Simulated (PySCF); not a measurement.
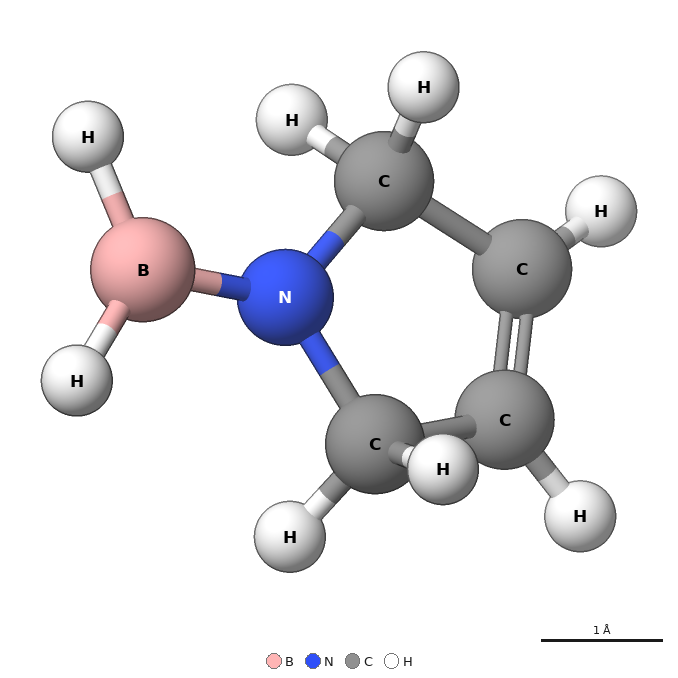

Geometry: a frame of a GFN2-xTB molecular-dynamics simulation, not a minimum.

Which formula does it have?

Answer. C4H8BN, 14 atoms: 4 carbon, 8 hydrogen, 1 boron and 1 nitrogen.

Write the SMILES.

Answer. BN1CC=CC1

Name some functional groups or characteristic bonds that it holds.

Answer. Among them: alkene, B–H bond.

Does it have rings?

Answer. Independent rings (smallest set): 1 of 5 members.

Cost: the PBE0/pcSseg-1 NMR shielding run behind this (14 atoms in its input) took 35 s on one thread (processor not recorded).
